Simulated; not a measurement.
**A ladder of methods for SnH3O2 (SMILES [OH][SnH][OH])**

SnH3O2: 6 atoms, total charge 0, spin state doublet. SMILES: `[OH][SnH][OH]`. The shape was relaxed beforehand at B3LYP/def2-SVP. This is one conformer, not always the lowest.

```tsv
atom	x (Å)	y (Å)	z (Å)
O	-1.3064	-0.6930	-0.2417
Sn	0.4129	0.2846	-0.6493
O	1.4153	-0.0107	1.0594
H	-1.8866	-0.7833	-1.0116
H	0.1449	2.0352	-0.6235
H	1.2618	-0.8967	1.4207
```

Each level gives the adiabatic electron affinity (to the singlet anion, shapes relaxed at B3LYP/def2-SVP, no zero-point term) (eV). The values are calculated.

The electron affinity is E(neutral) − E(anion): positive where the electron is bound.

| level | kind | program | value (eV) | CPU time (all runs) |
| --- | --- | --- | --- | --- |
| UHF/def2-TZVP (core potential) | Hartree–Fock | unnamed code | 1.29 | 4.3 s |
| UBLYP/def2-TZVP (core potential) | GGA | unnamed code | 2.13 | 8.4 s |
| U-r2SCAN/def2-TZVP (core potential) | meta-GGA | unnamed code | 2.10 | 17 s |
| UB3LYP/def2-TZVP (core potential) | global hybrid | unnamed code | 2.30 | 9.3 s |
| UPBE0-D4/def2-TZVP (core potential) | global hybrid | unnamed code | 2.15 | 9 s |
| U-wB97M-V/def2-TZVP (core potential) | range-separated hybrid | unnamed code | 2.22 | 40 s |
| UB2PLYP/def2-TZVP (core potential) | double hybrid | unnamed code | 2.20 | 18 s |
| RPA@PBE/def2-TZVP (core potential) | RPA | unnamed code | 2.33 | 17 s |
| UMP2/def2-TZVP (core potential) | perturbation theory | unnamed code | 2.18 | 7.6 s |

Spin-orbit coupling, which can split open shells on such heavy atoms by tenths of an eV, is left out. The values span 1.29 to 2.33 eV. In the correlated wave-function rows the outer d shell of Sn is correlated, in sets not made for it. In so small a basis fixed costs decide the times, and correlated methods can beat functionals. Times are those of the runs behind each value, whatever else they computed, on shared processors: orders of magnitude only.

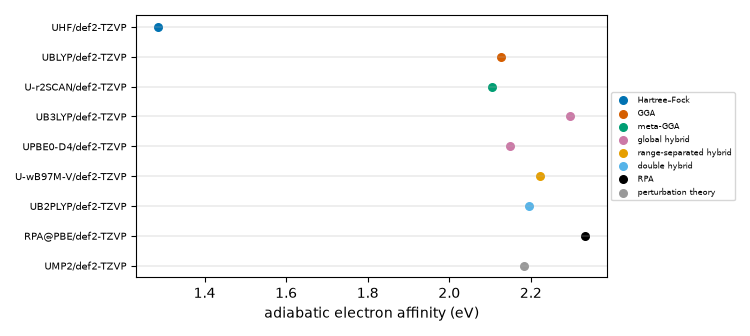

The values of the table, level by level.
